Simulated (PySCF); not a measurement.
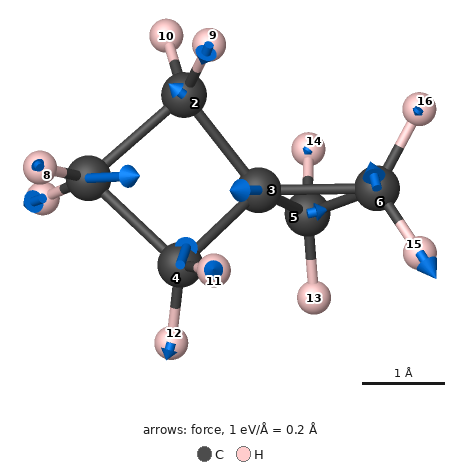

Starting geometry of C6H10 with the computed forces as blue arrows. The picture is a ball-and-stick view, seen at a tilt.

The start comes from MMFF94s. Its atoms were then displaced at random by about 0.03 Å.

The calculation used PySCF 2.14.0, density-fitted response routines, PBE0-D3(BJ)/def2-SVP geometry optimisation, gas phase. 

Q: What follows when this structure is relaxed?

A: It isn't relaxed: the largest force vector, on a C atom, is 5.21 eV/Å. The final displacements follow the starting forces only in part (cosine between the two patterns 0.42). The largest moves after the best rigid fit, 0.11 Å, are those of C and H atoms. By element the largest moves are H 0.11 Å, C 0.11 Å. Among the contacts that change: C–C 1.600 → 1.526 Å, C–H 1.165 → 1.102 Å, C–H 1.039 → 1.100 Å, C–C 1.550 → 1.505 Å. Bond angles that change, for instance: C–C–H 107.5° → 117.3°, C–C–H 120.2° → 112.3°, C–C–H 109.9° → 117.3°. The energy falls by 15.1 kcal/mol in 6 geometry steps. The run took 43 s on 1 thread of Arm Neoverse V1 (shared host).
